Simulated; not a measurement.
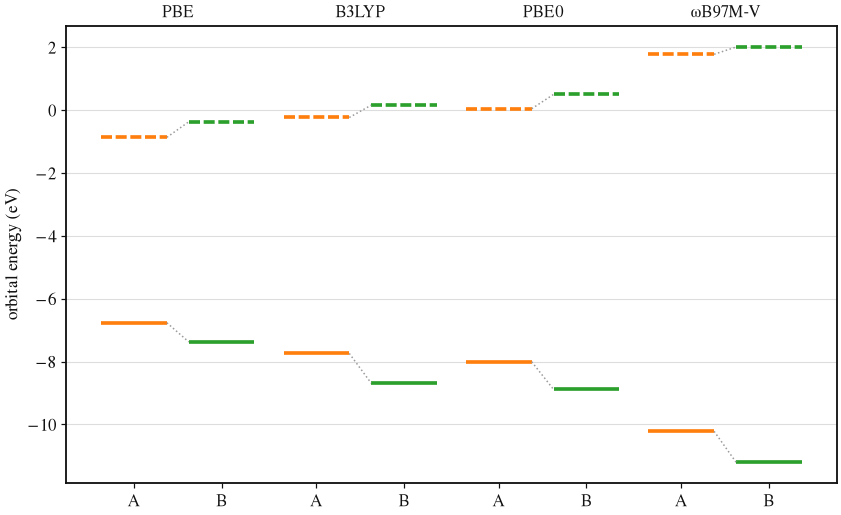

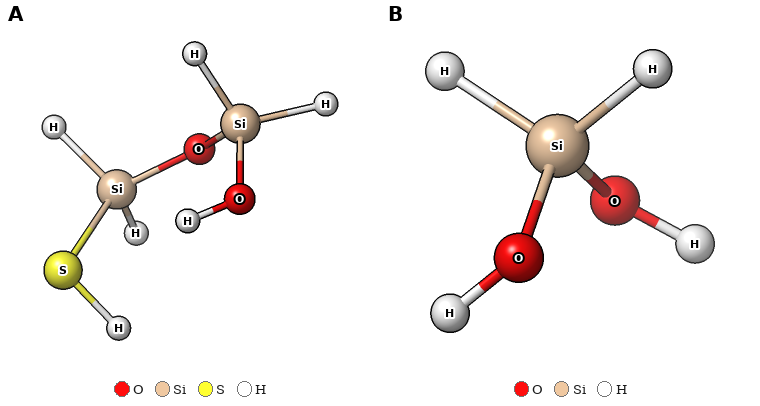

One change: A, Si₂H₆SO₂ (SMILES O[SiH2]O[SiH2]S), becomes B, SiH₄O₂ (SMILES O[SiH2]O). SiH₃S (bound through Si) on O is replaced by H. HOMO (solid) and LUMO (dashed) computed in def2-TZVPP at PBE0-D4/def2-TZVP geometries, both minima by their frequencies, gas phase. Empty levels above zero depend strongly on the basis.

> What does the change do to HOMO and LUMO?

PBE: the HOMO falls by 0.61 eV, the LUMO rises by 0.49 eV, and the separation goes from 5.90 to 7.01 eV. B3LYP: the HOMO falls by 0.95 eV, the LUMO rises by 0.39 eV, and the separation goes from 7.51 to 8.85 eV. PBE0: the HOMO falls by 0.88 eV, the LUMO rises by 0.46 eV, and the separation goes from 8.05 to 9.39 eV. ωB97M-V: the HOMO falls by 0.98 eV, the LUMO rises by 0.23 eV, and the separation goes from 12.00 to 13.21 eV.

> Do the functionals agree on the effect?

They agree on the direction for both levels; the HOMO shift lies between −0.98 and −0.61 eV and the LUMO shift between 0.23 and 0.49 eV, while the separations themselves differ by up to 6.2 eV between functionals.

Known limits of this run: one conformer of each flexible molecule.
